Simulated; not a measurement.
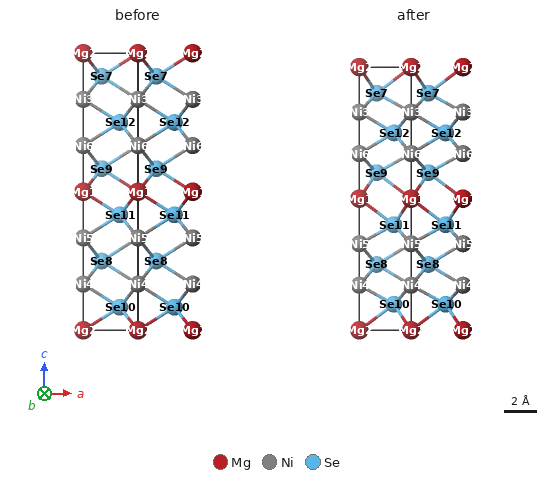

The structure of solid MgNi2Se3 (a generated structure, set up in P6_3/mmc) (coarse preliminary run) before (left) and after (right) a relaxation, at one scale.

Style: ball-and-stick. Shown: the cell of the calculation, repeated 2 × 1 × 1 with one cell outlined, along the b axis.

Computed with DFT PBE, scalar-relativistic, plane waves, PAW. (plane-wave cutoff 420 eV; k-point mesh 6 × 6 × 1; occupations gaussian; smearing width 0.1 eV; collinear spin; cell and atoms relaxed; force threshold 0.04 eV/Å; at most 70 steps)

Describe what moved and what it gained.

Answer. The largest moves relative to the cell, 0.26 Å, are those of Se7, Se9, Se10 and Se11. Se7 goes along −c. Largest moves by element: Se 0.26 Å, Ni 0.08 Å. Mg stays in place. The volume changes by −14.7 %, with a = b 4.003 → 3.792 Å (−5.3 %), c 17.567 → 16.685 Å (−5.0 %). Among the contacts that change: Se7–Se12 3.730 → 3.339 Å, Ni3–Se7 2.736 → 2.500 Å, Ni3–Se12 2.736 → 2.554 Å, Mg1–Se11 2.736 → 2.741 Å. Among the angles between lasting bonds that change: Se7–Mg2–Se7 94.0° → 87.5°, Mg2–Se7–Mg2 94.0° → 87.5°, Se7–Mg2–Se10 86.0° → 92.5°. The space group stays P6_3/mmc (No. 194). The energy falls by 2.072 eV per cell of the calculation in 3 accepted moves (4 points after the start). Largest force component: 1.1 eV/Å at the start, 0.029 eV/Å at the end. Pressure: −9.20 GPa at the start and −0.11 GPa at the end. The SCF was repeated once at an unchanged geometry on a basis and grid sized afresh for the cell, which shifted the energy by 7.2 meV per cell of the calculation at most. The program noted that the starting moments weren't kept.

Timing: the PBE cell relaxation behind this (12 atoms in its input) took 1.7 min on one thread of Intel Xeon 6975P-C (Granite Rapids), with a peak memory of 0.82 GiB. Launch command: `dft run input.yaml --threads 1 --pin off --max-ram 2560MiB --backend cpu --events-out ev --progress --plain --runs-dir out`. The host was shared with other jobs. The program was a development build.
